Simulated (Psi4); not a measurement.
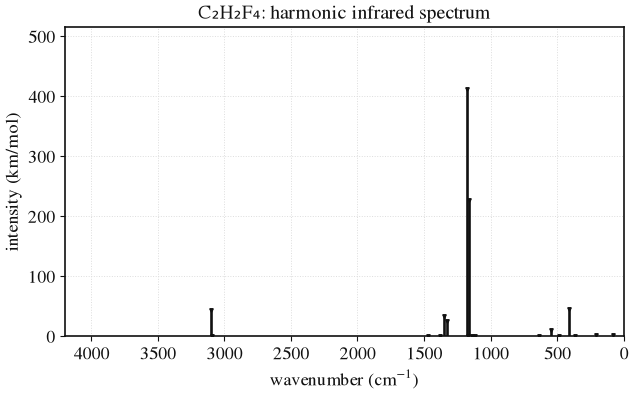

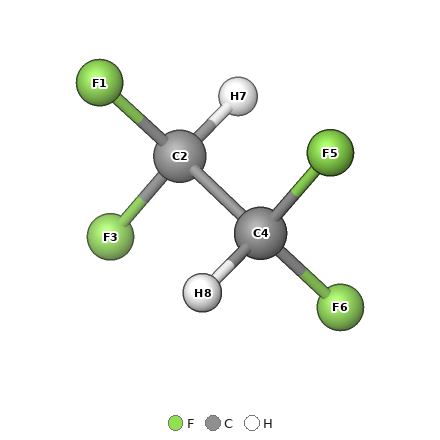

Infrared spectrum of C₂H₂F₄, SMILES FC(F)C(F)F. Unscaled harmonic wavenumbers and double-harmonic intensities, PBE0/def2-TZVP (dispersion D4) with Psi4, at a geometry relaxed at this level, isolated molecule.

Q: Which lines are the most intense?

A: 1174.9 cm⁻¹ (412.1 km/mol), 1159.4 cm⁻¹ (226.6 km/mol) and 409.6 cm⁻¹ (44.7 km/mol).

Q: List the modes.

A:
| cm⁻¹ | km/mol |
| --- | --- |
| 83.3 | 2.0 |
| 205.7 | 2.2 |
| 364.2 | 0.0 |
| 409.6 | 44.7 |
| 489.2 | 0.0 |
| 549.4 | 9.3 |
| 634.5 | 0.0 |
| 1120.3 | 0.0 |
| 1139.2 | 0.0 |
| 1159.4 | 226.6 |
| 1170.7 | 0.7 |
| 1174.9 | 412.1 |
| 1324.9 | 25.4 |
| 1352.9 | 33.1 |
| 1382.9 | 0.0 |
| 1471.6 | 0.0 |
| 3090.0 | 0.0 |
| 3103.0 | 43.7 |

Caveats: one conformer of a flexible molecule.
